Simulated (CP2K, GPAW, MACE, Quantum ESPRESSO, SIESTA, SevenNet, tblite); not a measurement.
# Forces in random wurtzite alloy of AlN and GaN (72 atoms), program by program

One geometry of random wurtzite alloy of AlN and GaN (72 atoms) is solved by several programs and methods. How far do their forces lie from a plane-wave PBE run?

Results are calculated, not measured.

### Step 1. The cell

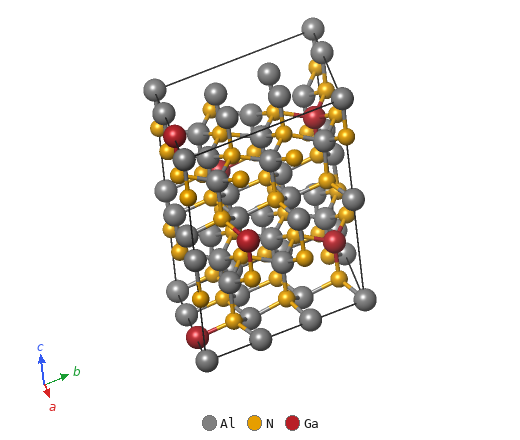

The cell (aluminium grey, nitrogen orange, gallium red). Bonds to atoms that aren't drawn are left out. Some periodic images of atoms are drawn too.

The cell holds 72 atoms (32 Al, 36 N and 4 Ga), with edges of 9.36, 9.36 and 10.01 Å. Recipe: wurtzite AlN, 3 x 3 x 2 conventional cells, 4 of 36 Al sites given to Ga at random (x = 0.111), lattice by Vegard's rule (a = 3.121 Å, c = 5.005 Å); not relaxed, displaced by a Gaussian of 0.02 Å. Then every atom was moved at random, 0.03 Å r.m.s. a Cartesian component. The density is 3.60 g/cm³.

### Step 2. The reference input

Quantum ESPRESSO 7.5: Kohn-Sham DFT, PBE, SSSP efficiency 1.3.0 pseudopotentials, plane waves. Its input, pw.in:

```
&control
  calculation = 'scf'
  pseudo_dir = './pseudo'
  outdir = './tmp'
  disk_io = 'none'
  tprnfor = .true.
  tstress = .true.
/
&system
  ibrav = 0
  nat = 72
  ntyp = 3
  ecutwfc = 70
  ecutrho = 560
  nosym = .true.
  occupations = 'smearing'
  smearing = 'fd'
  degauss = 0.003675
/
&electrons
  conv_thr = 3.6e-07
  electron_maxstep = 100
  mixing_beta = 0.4
  mixing_mode = 'plain'
  diagonalization = 'david'
/
ATOMIC_SPECIES
Al 26.982 Al.upf
N 14.007 N.upf
Ga 69.723 Ga.upf
CELL_PARAMETERS angstrom
9.36180 0.00000 0.00000
-4.68090 8.10756 0.00000
0.00000 0.00000 10.00920
ATOMIC_POSITIONS crystal
Al 1.00000 0.00388 0.00148
N 0.10571 0.21774 0.05837
Al 0.11484 0.22734 0.25012
N 0.99752 0.00852 0.30637
[... 66 atom lines left out ...]
Al 0.78061 0.89411 0.74900
N 0.67046 0.66807 0.81425
K_POINTS gamma
```

```console
$ OMP_NUM_THREADS=1 mpirun -np 4 pw.x -in pw.in > output.txt
```

The job ended after 3.2 min (4 MPI ranks of Arm Neoverse V2, shared host; peak memory 3.4 GiB; 13 min of CPU time).

It converged with an r.m.s. force component of 0.94 eV/Å and a pressure of 5.5 GPa.

Its highest filled and lowest empty levels lie 3.71 eV apart on its k-points.

### Step 3. The other programs

- CP2K 2026.2: Gaussian basis with GTH pseudopotentials and a plane-wave density; labels give functional, basis (MOLOPT sets; SR short-range, UZH the newer set with its own potentials), grid cutoff/relative cutoff and solver (OT: orbital transformation; TRS4, TC2, SIGN: linear-scaling purification with its sparsity filter), or its built-in tight binding.
- GPAW 26.7.0: PAW with atomic orbitals (LCAO), plane waves or a real-space grid of spacing h.
- MACE: machine-learned potential, published weights.
- Quantum ESPRESSO 7.5: plane waves; labels (QE) give functional, pseudopotential set and cutoffs of waves/density.
- SIESTA 5.4.2: numerical atomic orbitals, whose automatically made sets are far from complete, with PseudoDojo norm-conserving potentials that we converted to its format (checked against plane waves on the same files for H, C, O, Si, Ge and Ca alone); labels give functional, basis size, energy shift and mesh cutoff.
- SevenNet: machine-learned potential, published weights.
- tblite 0.8.0: extended tight binding, driven from Python.

All use the same cell and atoms, and the electronic-structure runs the same k-mesh.

### Step 4. All runs compared

Differences are against the reference: forces as r.m.s. over components, share as that over the reference's r.m.s. force, slope as the fitted ratio of a run's forces to the reference's.

```
                                                                      run  Δ force, r.m.s. (meV/Å)  share (%)  slope  Δ pressure (GPa)  Δ gap (eV)  cores  CPU time  memory (GiB)
                                                                reference                        -          -      -                 -           -      4    13 min           3.4
                               CP2K LDA, DZVP-MOLOPT-SR, 800/50 Ry, OT CG                     62.6       6.67  0.950             -9.45       0.053      4         -             -
                      CP2K PBE, DZVP-MOLOPT-SR, 280/50 Ry, OT CG (coarse)                      435       46.3  1.046             0.268      0.0693      2         -             -
                      CP2K PBE, DZVP-MOLOPT-SR, 400/50 Ry, OT CG (coarse)                     72.7       7.75  1.005            -0.218        0.07      4         -             -
CP2K PBE, DZVP-MOLOPT-SR, 800/50 Ry, TC2 filter 1e-03, SCF 1e-04 (coarse)                      189       20.1  1.078            -0.485           -      4         -             -
CP2K PBE, DZVP-MOLOPT-SR, 800/50 Ry, TC2 filter 1e-04, SCF 1e-05 (coarse)                      138       14.7  0.959            -0.372           -      4         -             -
         CP2K PBE, DZVP-MOLOPT-SR, 800/50 Ry, TC2 filter 1e-07, SCF 1e-07                     51.6       5.50  1.005            -0.358           -      4         -             -
                     CP2K PBE, DZVP-MOLOPT-SR, 800/50 Ry, diagonalisation                     50.0       5.32  1.007            -0.353      0.0699      4         -             -
                       CP2K PBE, SZV-MOLOPT-SR, 800/50 Ry, OT CG (coarse)                      274       29.2  1.157              11.9      0.0621      2         -             -
                                             GPAW PBE, LCAO dzp, h 0.15 Å                      234       24.9  1.125                 -     -0.0404      2         -             -
                                             GPAW PBE, LCAO dzp, h 0.18 Å                      240       25.6  1.132                 -      -0.045      1         -             -
                                GPAW PBE, LCAO sz(dzp), h 0.18 Å (coarse)                      290       30.9  1.245                 -      -0.273      1         -             -
                               GPAW PBE, LCAO szp(dzp), h 0.18 Å (coarse)                      254       27.0  1.149                 -       0.317      1         -             -
                                             MACE MP-0b3 medium potential                     81.0       8.63  0.945            -0.679           -      1         -             -
                                              MACE MPA-0 medium potential                     72.7       7.75  1.030            -0.221           -      1         -             -
                                              QE PBE, gbrv-1.5, 40/200 Ry                     6.07      0.647  0.996             0.247     -0.0269      2      82 s          0.71
                              SIESTA PBE, DZP, shift 0.01 Ry, mesh 500 Ry                     43.3       4.61  1.030              1.79      0.0979      2         -             -
                                                  SevenNet l3i5 potential                     51.1       5.45  0.997            -0.660           -      1         -             -
                                                          tblite GFN1-xTB                      349       37.2  0.725              24.9           -      1         -             -
```

Rows marked coarse were listed beforehand as settings not expected to be converged; some can still land near the reference.

CPU time is summed over cores on shared hosts, so it is rough.

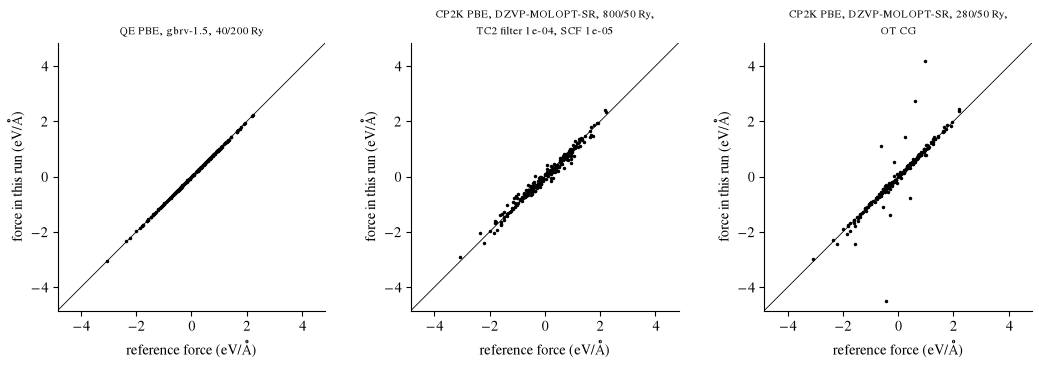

Force components against those of the reference; the line marks equality.

### Step 5. What came out

Forces lie from 0.65 % (QE PBE, gbrv-1.5, 40/200 Ry) to 46 % (CP2K PBE, DZVP-MOLOPT-SR, 280/50 Ry, OT CG, coarse) of the reference's r.m.s. force of 0.94 eV/Å away from it. Other PBE runs on plane waves or a grid: QE PBE, gbrv-1.5, 40/200 Ry 0.65 % of the r.m.s. force; the reference has errors of its own, so differences under a few per cent don't tell which side is nearer the exact PBE result. The PBE runs in local orbitals, coarse settings apart, differ by 4.6 % (SIESTA PBE, DZP, shift 0.01 Ry, mesh 500 Ry) to 26 % (GPAW PBE, LCAO dzp, h 0.18 Å); basis, grid and potentials can all enter. Tight binding differs by 37 % (tblite GFN1-xTB); it is another model, with fitted parameters of its own, and the xTB methods hold dispersion.

Machine-learned potentials differ by 5.4 % (SevenNet l3i5 potential) to 8.6 % (MACE MP-0b3 medium potential); they were trained on other programs' data. Rows with another functional or a dispersion term differ by 6.7 % (CP2K LDA, DZVP-MOLOPT-SR, 800/50 Ry, OT CG), which mixes the change of model with differences of basis and potentials. Runs with settings chosen to be coarse differ by 7.7 % (CP2K PBE, DZVP-MOLOPT-SR, 400/50 Ry, OT CG) to 46 % (CP2K PBE, DZVP-MOLOPT-SR, 280/50 Ry, OT CG), their programs' other errors included. GPAW PBE, LCAO sz(dzp), h 0.18 Å stiffens the forces by a factor of 1.25 while following their directions (correlation 0.989); the slopes of the 4 GPAW runs lie between 1.12 and 1.25. From CP2K PBE, DZVP-MOLOPT-SR, 280/50 Ry, OT CG to the finer CP2K PBE, DZVP-MOLOPT-SR, 800/50 Ry, diagonalisation the share falls from 46 to 5.3 %. From GPAW PBE, LCAO dzp, h 0.18 Å to the finer GPAW PBE, LCAO dzp, h 0.15 Å the share goes from 25.6 to 24.9 %, so the grid isn't what parts these runs from the reference. Pressures at PBE, coarse settings apart, lie -0.36 to +1.79 GPa from the reference's. Gaps at PBE, coarse settings apart, lie -0.04 to +0.10 eV from the reference's, on k-points that hold the band edges only if these fold onto them.

Caveats: Periodic xTB results under one method name differ between programs and library versions. The potentials hold different valence shells: 328 electrons in the reference, 288 in GPAW and 352 in Quantum ESPRESSO with GBRV; this bears on time and differences. GPAW's setups keep the filled d shell of Ga in the core. The reference's pressure holds the uncorrected Pulay stress of its 70 Ry basis, so small pressure differences may be the reference's own error. GPAW's Ga setup keeps the 3d shell in the core. Machine-learned potentials mimic data converged in k, so the reference's own k-point error enters their differences. The reference's stress is far from hydrostatic: its diagonal is 5.9, 6.9, 3.6 GPa, compression counted positive. The host structure and its lattice constant were typed by rule, without a check against the phase diagram. The electronic-structure runs sample only Γ, in a cell whose shortest periodic width is 8 Å. The reference's pressure of 5.5 GPa reflects the volume that the recipe set, positions that aren't this level's minimum and the coarse k-sampling. Spin–orbit coupling is left out. Where levels are smeared, the DFT runs use Fermi–Dirac occupations at 580 K (0.05 eV), and energies are free energies. The atoms were displaced at random, and shares hang on the size of the forces that this gives. The reference's cutoffs and mesh weren't converged further here.

[Logs are printed without paths, hosts, clocks, repeated set-up lines and the standing remarks that a program may print on its own settings, such as how far it seeks lower states.]

[Hosts, paths, dates, database ids (printed as entryN), source tags and the programs' standing remarks are cut or masked in the printed files.]

[Cells were taken only where this reference lay near another plane-wave run.]
